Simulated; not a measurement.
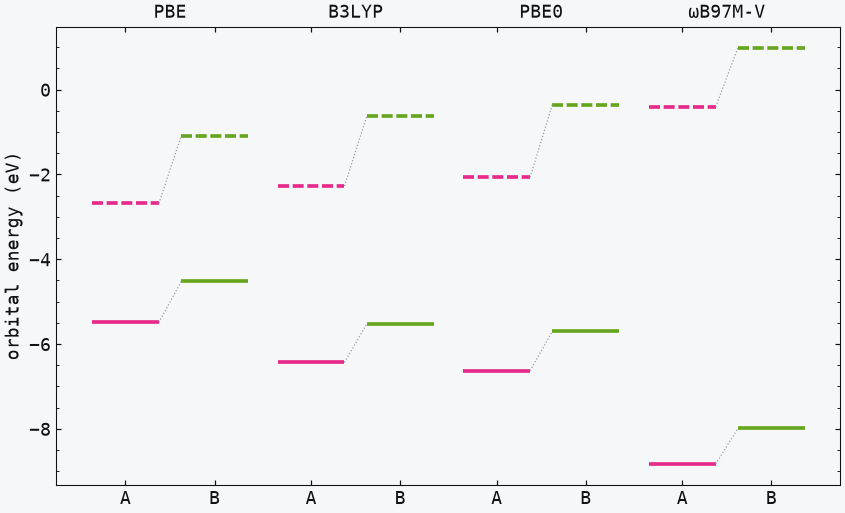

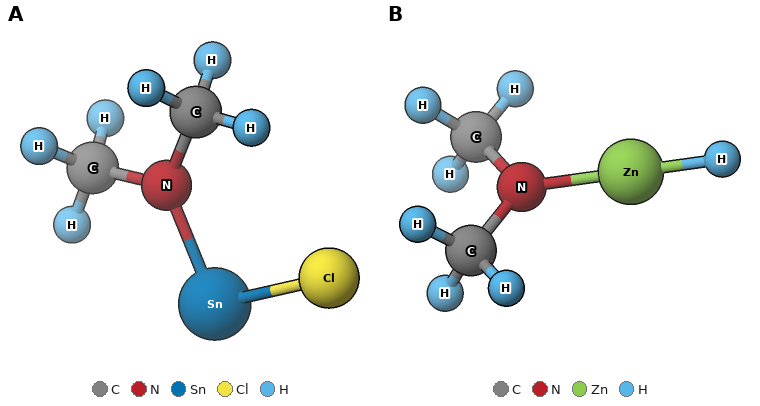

One change: A, C₂H₆ClNSn (SMILES C[N](C)[Sn][Cl]), becomes B, C₂H₇NZn (SMILES C[N](C)[ZnH]). SnCl (bound through Sn) on N is replaced by ZnH. HOMO (solid) and LUMO (dashed) computed in def2-TZVPP at PBE0-D4/def2-TZVP geometries, both minima by their frequencies, gas phase. Empty levels above zero depend strongly on the basis.

Question: What does the change do to HOMO and LUMO?

Answer: PBE: the HOMO rises by 0.97 eV, the LUMO rises by 1.59 eV, and the separation goes from 2.81 to 3.43 eV. B3LYP: the HOMO rises by 0.91 eV, the LUMO rises by 1.64 eV, and the separation goes from 4.16 to 4.90 eV. PBE0: the HOMO rises by 0.93 eV, the LUMO rises by 1.72 eV, and the separation goes from 4.56 to 5.35 eV. ωB97M-V: the HOMO rises by 0.84 eV, the LUMO rises by 1.40 eV, and the separation goes from 8.42 to 8.98 eV.

Question: Do the functionals agree on the effect?

Answer: They agree on the direction for both levels; the HOMO shift lies between 0.84 and 0.97 eV and the LUMO shift between 1.40 and 1.72 eV, while the separations themselves differ by up to 5.6 eV between functionals.

Known limits of this run: core potentials past krypton; spin-orbit coupling is left out, and with Sn it can shift these values; one conformer of each flexible molecule.
